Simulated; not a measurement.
**Cl₃HO₂W (SMILES [O]=[W]([OH])([Cl])([Cl])[Cl]): density, localisation and related maps**

Input

```
crystal:
  periodic: [false, false, false]
  atoms:
    - {symbol: O, position_ang: [-1.884101, -0.145167, 0.385289]}
    - {symbol: W, position_ang: [-0.313098, 0.104904, -0.127214]}
    - {symbol: O, position_ang: [0.623357, -0.906254, 1.131455]}
    - {symbol: Cl, position_ang: [0.206845, -1.527338, -1.665785]}
    - {symbol: Cl, position_ang: [-0.640389, 1.478856, -1.938243]}
    - {symbol: Cl, position_ang: [0.500169, 1.978133, 0.937745]}
    - {symbol: H, position_ang: [1.568417, -1.051035, 1.231055]}
basis:
  gaussian: {orbitals: def2-TZVPP}
hamiltonian: {xc: pbe0, dispersion: d4}
output: {orbitals: {seedname: orbitals}}
```

Run with:

```sh
dft run in.yaml --threads 4 --pin off --events-out ev --progress --plain --max-ram 11315MiB
```

Geometry: PBE0-D4/def2-TZVP; core potentials replace the inner electrons of W.

These are results of RKS PBE0-D4/def2-TZVPP, not measurements.

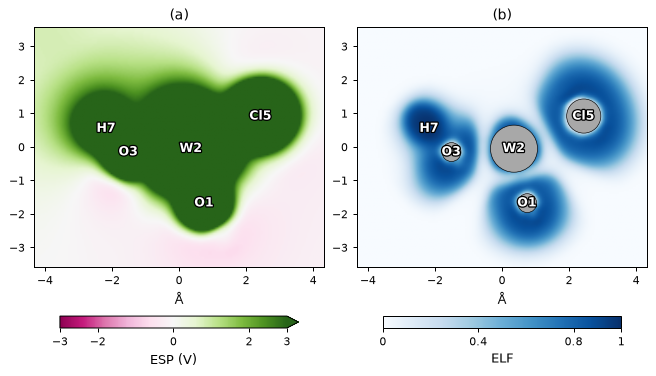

Figure 1. (a) electrostatic potential; (b) ELF on the plane of atoms O1, W2 and Cl5. Grey discs cover the atomic cores in the ELF map.

### Interpret the plot.

The section cuts through O, W, Cl and H sites.
W–O (1.67 Å): the ELF peaks at about 0.80 in the valence shell of O, 0.5 Å from its nucleus, and drops to about 0.40 between the two atoms.
W–Cl (2.30 Å): the ELF peaks at about 0.85 in the valence shell of Cl, 0.8 Å from its nucleus, and is about 0.45 at the midpoint.
O–H (0.96 Å): the ELF climbs to about 1 towards the hydrogen, as it does in any bond to H: an ordinary covalent bond to hydrogen.
W–O (1.87 Å): the ELF peaks at about 0.85 in the valence shell of O, 0.5 Å from its nucleus, and drops to about 0.25 between the two atoms.
In this plane, outside the dense part of the molecule, the potential is most negative (−0.7 V) near O1.

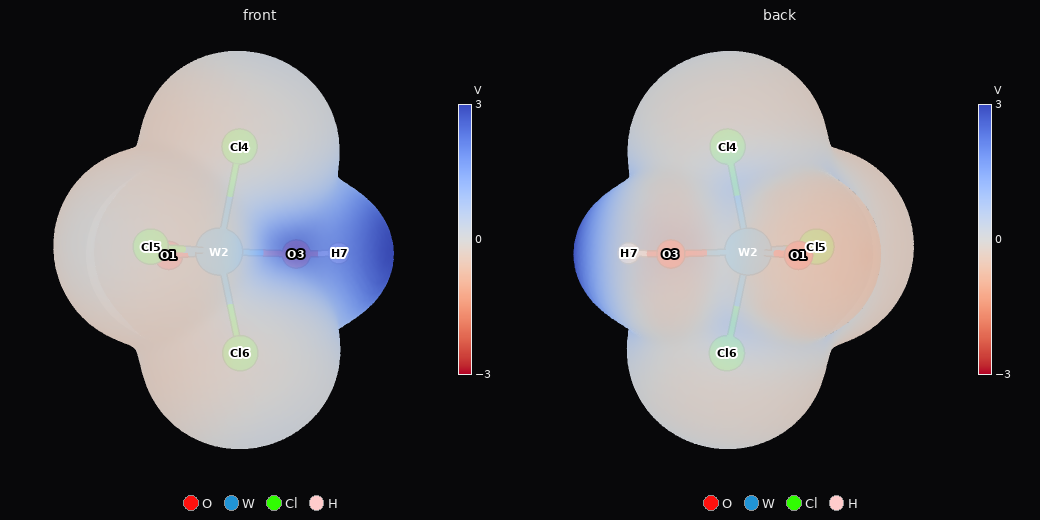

Figure 2. The molecular electrostatic potential painted on the density surface at 0.001 e/bohr³, seen from the front and from behind; red is negative and blue positive.

### Where is the surface potential most negative and most positive?

The most negative region (about −0.6 V, or −14 kcal/mol for a unit charge) lies over O1, the most positive (about +2.9 V, or +67 kcal/mol for a unit charge) over H7.

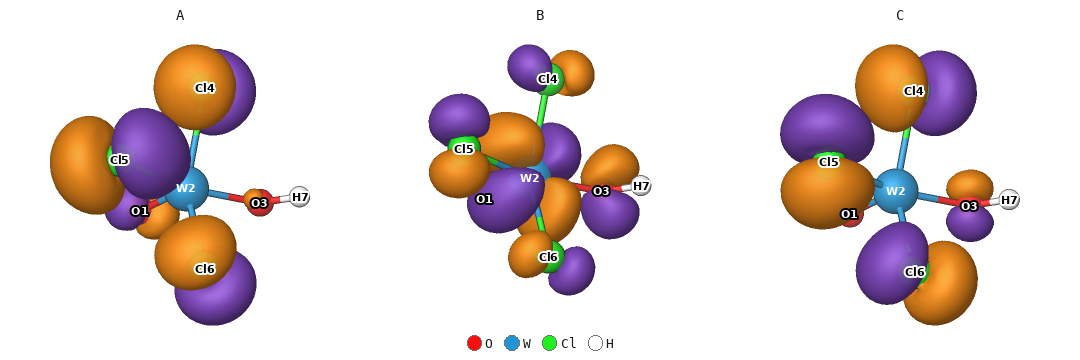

Figure 3. Three frontier orbitals at ±0.1 Å⁻³ᐟ² (orange and purple are the two phases), in no order.

### Order the three orbitals by energy and name them.

A is the HOMO−1 (−9.33 eV). Its weight (Hirshfeld) is mainly on Cl5 (about 45 %), Cl4 (about 25 %) and Cl6 (about 25 %); largely a combination of lone pairs on Cl5, Cl4 and Cl6. C is the HOMO (−8.79 eV). It lies mainly on Cl5 (about 40 %), Cl4 (about 25 %) and Cl6 (about 25 %); largely a combination of lone pairs on Cl5, Cl4 and Cl6. B is the LUMO (−4.15 eV). By Hirshfeld shares it lies mainly on W2 (about 60 %), O3 (about 10 %), Cl5 (about 10 %), Cl4 (about 5 %) and Cl6 (about 5 %).

### What is the HOMO–LUMO gap?

4.64 eV between the orbital energies.

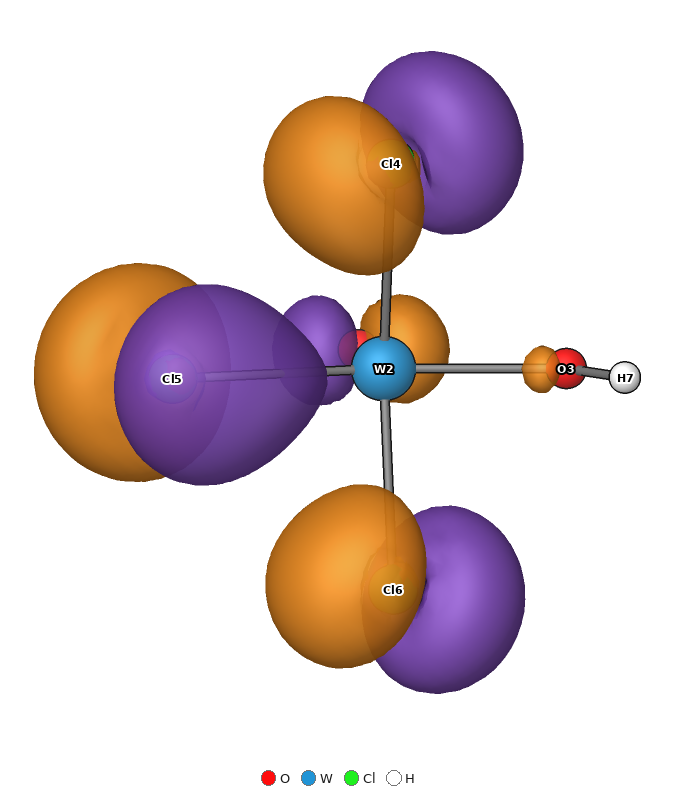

Figure 4. The HOMO−1 at ±0.1 Å⁻³ᐟ² (orange and purple are the two phases), seen across its widest extent.

### Describe this orbital and give its energy.

It lies mainly on Cl5 (about 45 %), Cl4 (about 25 %) and Cl6 (about 25 %); largely a combination of lone pairs on Cl5, Cl4 and Cl6. Its energy is −9.33 eV.

Run time: the PBE0-D4/def2-TZVPP single point behind this (7 atoms in its input) took 6 s of wall time on 4 threads of Arm Neoverse V1. The host was shared with other jobs. The program was a development build.
